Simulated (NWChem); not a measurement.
**Run report: F2 (charge +1), single-point calculation**

- system: F2, charge +1, multiplicity 2
- method: BHLYP/cc-pVTZ, UKS (NWChem 7.3.0)

The geometry is that of the parent species in another charge or spin state. The geometry comes from this level: PBE0-D4/def2-TZVP.

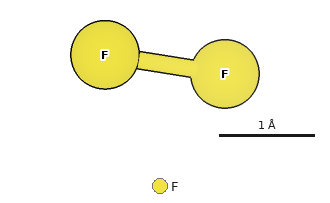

Fig. 1: The structure (ball-and-stick view, seen at a tilt).

Key numbers

| quantity | value |
| --- | --- |
| outcome | converged |
| total energy | −198.909060 hartree |
| basis functions | 60 |
| ⟨S²⟩ | 0.757 |
| hardware | 1 thread of Intel Xeon (Sapphire Rapids), 16 GiB of memory available, shared host |
| wall time | 8.7 s |
| peak memory | 0.11 GiB |

The input
```
start f2
title "F2"
memory total 2200 mb
charge 1

geometry units angstrom noautosym nocenter noautoz
 load f2.xyz
end

basis spherical bse
 * library cc-pVTZ
end

dft
 xc bhlyp
 mult 2
 grid xfine
 convergence energy 1e-08
 maxiter 100
 mulliken
 noprint "final vectors analysis"
end

task dft energy
```

File f2.xyz
```
2
F2
F     -0.583900     0.212400    -0.295000
F      0.583900    -0.212400     0.295000
```

Run as:
```bash
nwchem f2.nw > f2.out
```

What the program printed
```
Northwest Computational Chemistry Package (NWChem) 7.3.0
             --------------------------------------------------------

           Job information
           ---------------

    nwchem branch   = 7.3.0
    use scalapack   = T
    input           = f2.nw
    prefix          = f2.
    data base       = ./f2.db
    status          = startup
    nproc           =        1

           Memory information
           ------------------

    heap     =     72089598 doubles =      550.0 Mbytes
    stack    =     72089595 doubles =      550.0 Mbytes
    global   =    144179200 doubles =     1100.0 Mbytes (distinct from heap & stack)
    total    =    288358393 doubles =     2200.0 Mbytes
    verify   = yes
    hardfail = no

           Directory information
           ---------------------

  0 permanent = .
  0 scratch   = .

                                NWChem Input Module
                                -------------------

                                        F2
                                        --

 Scaling coordinates for geometry "geometry" by  1.889725989
 (inverse scale =  0.529177249)

                             Geometry "geometry" -> ""
                             -------------------------

 Output coordinates in angstroms (scale by  1.889725989 to convert to a.u.)

  No.       Tag          Charge          X              Y              Z
 ---- ---------------- ---------- -------------- -------------- --------------
    1 F                    9.0000    -0.58390000     0.21240000    -0.29500000
    2 F                    9.0000     0.58390000    -0.21240000     0.29500000

      Atomic Mass
      -----------

      F                 18.998400

 Effective nuclear repulsion energy (a.u.)      31.1594530052

            Nuclear Dipole moment (a.u.)
            ----------------------------
        X                 Y               Z
 ---------------- ---------------- ----------------
     0.0000000000     0.0000000000     0.0000000000

            XYZ format geometry
            -------------------
     2
 geometry
 F                    -0.58390000     0.21240000    -0.29500000
 F                     0.58390000    -0.21240000     0.29500000

 Summary of "ao basis" -> "" (spherical)
 ------------------------------------------------------------------------------
       Tag                 Description            Shells   Functions and Types
 ---------------- ------------------------------  ------  ---------------------
 *                          cc-pVTZ                   on all atoms

                                 NWChem DFT Module
                                 -----------------

                                        F2

                      Basis "ao basis" -> "ao basis" (spherical)
                      -----
  [basis functions not shown]

 Summary of "ao basis" -> "ao basis" (spherical)
 ------------------------------------------------------------------------------
       Tag                 Description            Shells   Functions and Types
 ---------------- ------------------------------  ------  ---------------------
 F                          cc-pVTZ                 10       30   4s3p2d1f

 Summary of "ao basis" -> "ao basis" (spherical)
 ------------------------------------------------------------------------------
       Tag                 Description            Shells   Functions and Types
 ---------------- ------------------------------  ------  ---------------------
 F                          cc-pVTZ                 10       30   4s3p2d1f

  Caching 1-el integrals
  itol2e modified to match energy
  convergence criterion.
  tol_rho modified to match energy
  convergence criterion.

            General Information
            -------------------
          SCF calculation type: DFT
          Wavefunction type:  spin polarized.
          No. of atoms     :     2
          No. of electrons :    17
           Alpha electrons :     9
            Beta electrons :     8
          Charge           :     1
          Spin multiplicity:     2
          Use of symmetry is: off; symmetry adaption is: off
          Maximum number of iterations: 100
          AO basis - number of functions:    60
                     number of shells:    20
          Convergence on energy requested:  1.00D-08
          Convergence on density requested:  1.00D-05
          Convergence on gradient requested:  5.00D-04

              XC Information
              --------------
                        BHLYP Method XC Functional
                     Hartree-Fock (Exact) Exchange  0.500
                        Slater Exchange Functional  0.500 local
                    Becke 1988 Exchange Functional  0.500 non-local
              Lee-Yang-Parr Correlation Functional  1.000

             Grid Information
             ----------------
          Grid used for XC integration:  xfine
          Radial quadrature: Mura-Knowles
          Angular quadrature: Lebedev.
          Tag              B.-S. Rad. Rad. Pts. Rad. Cut. Ang. Pts.
          ---              ---------- --------- --------- ---------
          F                   0.50      100           6.0      1454
          Grid pruning is: on
          Number of quadrature shells:   200
          Spatial weights used:  Erf1

          Convergence Information
          -----------------------
          Convergence aids based upon iterative change in
          total energy or number of iterations.
          Levelshifting, if invoked, occurs when the
          HOMO/LUMO gap drops below (HL_TOL):  1.00D-02
          DIIS, if invoked, will attempt to extrapolate
          using up to (NFOCK): 10 stored Fock matrices.

                    Damping( 0%)  Levelshifting(0.5)       DIIS
                  --------------- ------------------- ---------------
          dE  on:    start            ASAP                start
          dE off:    2 iters        100 iters           100 iters

      Screening Tolerance Information
      -------------------------------
          Density screening/tol_rho:  1.00D-11
          AO Gaussian exp screening on grid/accAOfunc:  18
          CD Gaussian exp screening on grid/accCDfunc:  20
          XC Gaussian exp screening on grid/accXCfunc:  20
          Schwarz screening/accCoul:  1.00D-09

      Superposition of Atomic Density Guess
      -------------------------------------

 Sum of atomic energies:        -198.82384156

 Renormalizing density from      18.00 to     17

      Non-variational initial energy
      ------------------------------

 Total energy =    -191.672391
 1-e energy   =    -321.835076
 2-e energy   =      99.003232
 HOMO         =      -1.102120
 LUMO         =      -0.820928

   Time after variat. SCF:      0.2

     ---------------------------------------------
      Total Density - Mulliken Population Analysis
     ---------------------------------------------

    Atom       Charge   Shell Charges
 -----------   ------   -------------------------------------------------------
    1 F    9     8.50   1.96  0.31  1.16  0.54  1.50  2.20  0.82  0.00  0.02  0.00
    2 F    9     8.50   1.96  0.31  1.16  0.54  1.50  2.20  0.82  0.00  0.02  0.00

     --------------------------------------------
      Spin Density - Mulliken Population Analysis
     --------------------------------------------

    Atom       Charge   Shell Charges
 -----------   ------   -------------------------------------------------------
    1 F    9     0.50   0.00 -0.00 -0.00 -0.00  0.18  0.24  0.08  0.00  0.00  0.00
    2 F    9     0.50  -0.00  0.00 -0.00  0.00  0.18  0.24  0.08  0.00  0.00  0.00
   Time prior to 1st pass:      0.2

 Grid_pts file          = ./f2.gridpts.0
 Record size in doubles =  12289        No. of grid_pts per rec  =   3070
 Max. records in memory =    106        Max. recs in file   = *********

 Grid integrated density:      16.999998399703
 Requested integration accuracy:   0.10E-07

           Memory utilization after 1st SCF pass:
           Heap Space remaining (MW):       37.23            37230038
          Stack Space remaining (MW):       72.09            72088980

   convergence    iter        energy       DeltaE   RMS-Dens  Diis-err    time
 ---------------- ----- ----------------- --------- --------- ---------  ------
 d= 0,ls=0.0,diis     1   -198.8890312632 -2.30D+02  1.34D-03  1.29D-01     1.4
                                                     1.84D-03  1.40D-01
 Grid integrated density:      16.999998381418
 Requested integration accuracy:   0.10E-07
 d= 0,ls=0.0,diis     2   -198.9065801545 -1.75D-02  5.62D-04  1.43D-02     2.4
                                                     3.79D-04  8.35D-03
 d= 0,ls=0.0,diis     3   -198.9088972869 -2.32D-03  7.51D-05  3.17D-04     3.7
                                                     1.65D-04  7.95D-04
 d= 0,ls=0.0,diis     4   -198.9090497546 -1.52D-04  4.06D-05  4.58D-05     4.7
                                                     1.28D-05  8.60D-06
 d= 0,ls=0.0,diis     5   -198.9090589819 -9.23D-06  7.30D-06  8.63D-07     5.6
                                                     1.10D-05  2.52D-06
 d= 0,ls=0.0,diis     6   -198.9090597320 -7.50D-07  1.57D-06  3.47D-08     6.4
                                                     1.88D-06  2.77D-08
 d= 0,ls=0.0,diis     7   -198.9090597543 -2.23D-08  2.72D-07  6.35D-10     7.3
                                                     2.73D-07  5.48D-10
 d= 0,ls=0.0,diis     8   -198.9090597547 -4.73D-10  6.44D-08  1.26D-10     8.1
                                                     8.95D-08  1.21D-10

         Total DFT energy =     -198.909059754723
      One electron energy =     -331.236892511052
           Coulomb energy =      121.318471843558
    Exchange-Corr. energy =      -20.150092092407
 Nuclear repulsion energy =       31.159453005178

 Numeric. integr. density =       16.999999997715

     Total iterative time =      7.9s

     ---------------------------------------------
      Total Density - Mulliken Population Analysis
     ---------------------------------------------

    Atom       Charge   Shell Charges
 -----------   ------   -------------------------------------------------------
    1 F    9     8.50   1.95  0.31  1.15  0.58  1.46  2.18  0.85  0.00  0.02  0.00
    2 F    9     8.50   1.95  0.31  1.15  0.58  1.46  2.18  0.85  0.00  0.02  0.00

     --------------------------------------------
      Spin Density - Mulliken Population Analysis
     --------------------------------------------

    Atom       Charge   Shell Charges
 -----------   ------   -------------------------------------------------------
    1 F    9     0.50  -0.00  0.01  0.01 -0.01  0.21  0.26  0.02 -0.00 -0.00 -0.00
    2 F    9     0.50  -0.00  0.01  0.01 -0.01  0.21  0.26  0.02 -0.00 -0.00 -0.00

     -------------------------------------------
      Total Density - Lowdin Population Analysis
     -------------------------------------------

    Atom       Charge   Shell Charges
 -----------   ------   -------------------------------------------------------
    1 F    9     8.50   1.61  0.61  1.04  0.62  1.45  2.09  1.03  0.00  0.05  0.00
    2 F    9     8.50   1.61  0.61  1.04  0.62  1.45  2.09  1.03  0.00  0.05  0.00

     ------------------------------------------
      Spin Density - Lowdin Population Analysis
     ------------------------------------------

    Atom       Charge   Shell Charges
 -----------   ------   -------------------------------------------------------
    1 F    9     0.50  -0.00  0.01  0.01 -0.01  0.21  0.25  0.03 -0.00  0.00  0.00
    2 F    9     0.50  -0.00  0.01  0.01 -0.01  0.21  0.25  0.03 -0.00  0.00  0.00

   alpha - beta orbital overlaps
   -----------------------------

   alpha      1      2      3      4      5      6      7      8      9     10
    beta      1      2      3      4      7      5      6      9      8     10
 overlap   1.000  1.000  1.000  1.000  0.997  1.000  1.000  0.997  1.000  1.000

   alpha     11     12     13     14     15     16     17     18     19     20
    beta     13     11     12     14     16     15     17     18     20     19
 overlap   0.997  1.000  1.000  0.999  0.997  1.000  0.999  1.000  1.000  1.000

   alpha     21     22     23     24     25     26     27     28     29     30
    beta     22     21     23     24     25     27     26     28     29     31
 overlap   0.998  1.000  1.000  1.000  0.998  1.000  1.000  1.000  1.000  1.000

   alpha     31     32     33     34     35     36     37     38     39     40
    beta     30     33     32     34     35     36     37     38     39     41
 overlap   1.000  1.000  1.000  1.000  1.000  1.000  0.996  1.000  0.996  1.000

   alpha     41     42     43     44     45     46     47     48     49     50
    beta     40     43     42     45     44     46     47     48     51     49
 overlap   1.000  1.000  1.000  1.000  1.000  1.000  1.000  0.999  0.999  1.000

   alpha     51     52     53     54     55     56     57     58     59     60
    beta     52     50     53     54     55     57     56     58     59     60
 overlap   1.000  1.000  0.995  0.995  0.999  1.000  1.000  1.000  1.000  1.000

     --------------------------
     Expectation value of S2:
     --------------------------
      <S2> =      0.7570 (Exact =     0.7500)

 center of mass
 --------------
 x =   0.00000000 y =   0.00000000 z =   0.00000000

 moments of inertia (a.u.)
 ------------------
          17.929778378921          16.828200667798         -23.372500927497
          16.828200667798          58.070042729400           8.502002392534
         -23.372500927497           8.502002392534          52.383147795727

     Multipole analysis of the density
     ---------------------------------

     L   x y z        total         alpha         beta         nuclear
     -   - - -        -----         -----         ----         -------
     0   0 0 0      1.000000     -9.000000     -8.000000     18.000000

     1   1 0 0      0.000013      0.000004      0.000009      0.000000
     1   0 1 0     -0.000005     -0.000001     -0.000003      0.000000
     1   0 0 1      0.000007      0.000002      0.000005      0.000000

     2   2 0 0     -4.186631    -13.795458    -12.306459     21.915285
     2   1 1 0     -0.746514      3.882789      3.342622     -7.971924
     2   1 0 1      0.879120     -5.391658     -4.801339     11.072117
     2   0 2 0     -5.756220     -4.535329     -4.120765      2.899874
     2   0 1 1     -0.167820      1.960210      1.899573     -4.027603
     2   0 0 2     -5.331819     -5.848678     -5.077035      5.593894

 Task  times  cpu:        8.1s     wall:        8.1s
 Total times  cpu:        8.1s     wall:        8.1s
```
